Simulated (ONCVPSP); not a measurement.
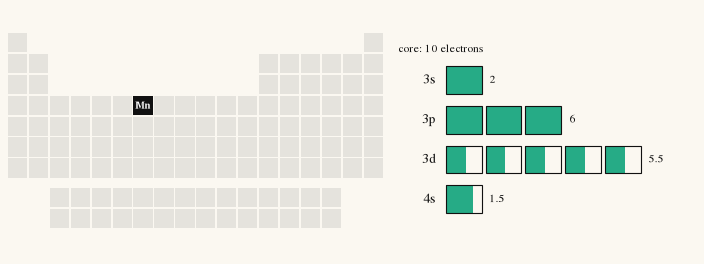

Figure 1. Left, the place of manganese in the periodic table; right, the valence shells of the reference configuration: a box for each of the 2l + 1 orbitals, shaded by the share of the shell that is filled, with the electron count at the right. The shells are those of the unaltered input.

## Run report: Mn, pseudopotential generation

System: manganese (Mn, Z = 25), core [Ne], reference valence 3s2 3p6 3d5.5 4s1.5, valence charge 15. (This line and the method describe the unaltered input from which the odd one was made.)
Method: ONCV potential, LDA (Perdew-Zunger), scalar-relativistic, made with ONCVPSP 4.0.1.

**Input**
```
# ATOM AND REFERENCE CONFIGURATION
# atsym  z   nc   nv     iexc    psfile
  Mn 25.00    3    4        3      upf
#
#   n    l    f
    1    0    2.00
    2    0    2.00
    2    1    6.00
    3    0    2.00
    3    1    6.00
    3    2    5.50
    4    0    1.50
#
# PSEUDOPOTENTIAL AND OPTIMIZATION
# lmax
    2
#
#   l,   rc,      ep,       ncon, nbas, qcut
    0    1.30    0.00    4    8    8.90
    1    1.10    0.00    4    7   13.50
    2    0.30    0.00    4    9   14.50
#
# LOCAL POTENTIAL
# lloc, lpopt,  rc(5),   dvloc0
    4    5    0.95    4.00
#
# VANDERBILT-KLEINMAN-BYLANDER PROJECTORs
# l, nproj, debl
    0    2    3.50
    1    1    1.10
    2    2    0.50
#
# MODEL CORE CHARGE
# icmod, fcfact, rcfact
    3    4.75    1.00
#
# LOG DERIVATIVE ANALYSIS
# epsh1, epsh2, depsh
   -5.00    5.00    0.04
#
# OUTPUT GRID
# rlmax, drl
    6.00    0.01
#
# TEST CONFIGURATIONS
# ncnf
    4
# nvcnf
#   n    l    f
    4
    3    0    2.00
    3    1    6.00
    3    2    5.00
    4    0    2.00
#
    4
    3    0    2.00
    3    1    6.00
    3    2    5.00
    4    0    1.00
#
    4
    3    0    2.00
    3    1    6.00
    3    2    5.00
    4    0    0.00
#
    4
    3    0    2.00
    3    1    6.00
    3    2    3.00
    4    0    0.00
#
```

Run as:
```bash
oncvpsp.x < Mn.dat > Mn.out
```

**Output (extracts)**
```
ONCVPSP  (Optimized Norm-Conservinng Vanderbilt PSeudopotential)
scalar-relativistic version 4.0.1

ONCVPSP  (Optimized Norm-Conservinng Vanderbilt PSeudopotential)
scalar-relativistic version 4.0.1 03/01/2019

While it is not required under the terms of the GNU GPL, it is
suggested that you cite D. R. Hamann, Phys. Rev. B 88, 085117 (2013)
in any publication utilizing these pseudopotentials.

test_data: rc < rc(lloc) for l = 2.  Not allowed.
ERROR: test_data found   1 ERROR; stopping
```

**What the run reported**

- outcome: refused by the program
- hardware: 1 CPU thread, shared host

**What went wrong**

This input holds a deliberate fault: rc of l = 2 set to 0.30 bohr. The generator stopped with the message “test_data: rc < rc(lloc) for l = 2. Not allowed.”. In words: the input breaks a rule of the program: no channel may have a smaller radius than the local channel.

Cost: the ONCVPSP run behind this lasted 0.02 s of wall time on one thread (processor not recorded).
